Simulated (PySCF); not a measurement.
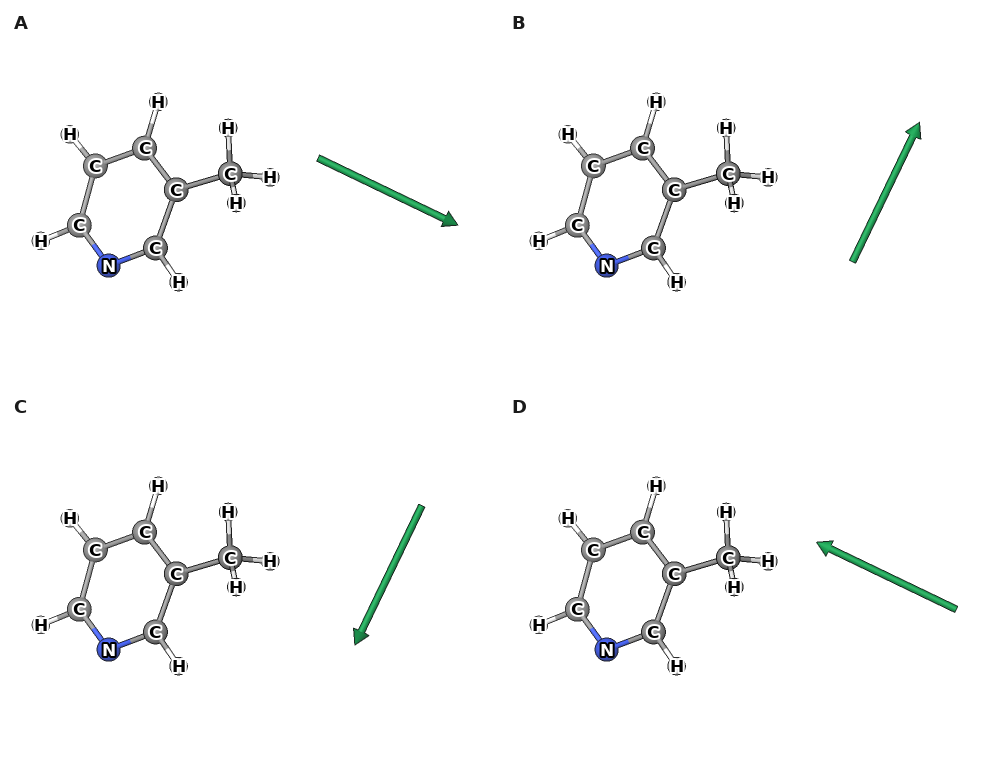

The same molecule four times, each with an arrow. The computed structure is the end point of a PBE0-D3(BJ)/def2-SVP optimisation. No frequency run is at hand to confirm it as a minimum. Properties computed with PBE0/pcSseg-1, gas phase (PySCF 2.14.0).

> Which arrow points along the dipole moment, from the negative to the positive end?

B. The dipole moment is 2.50 D.

The PBE0/pcSseg-1 NMR shielding run behind this (14 atoms in its input) took 20 s (wall time) on one thread of Arm Neoverse V1, with a peak memory of 0.9 GiB. The host was shared, so the time is rough.
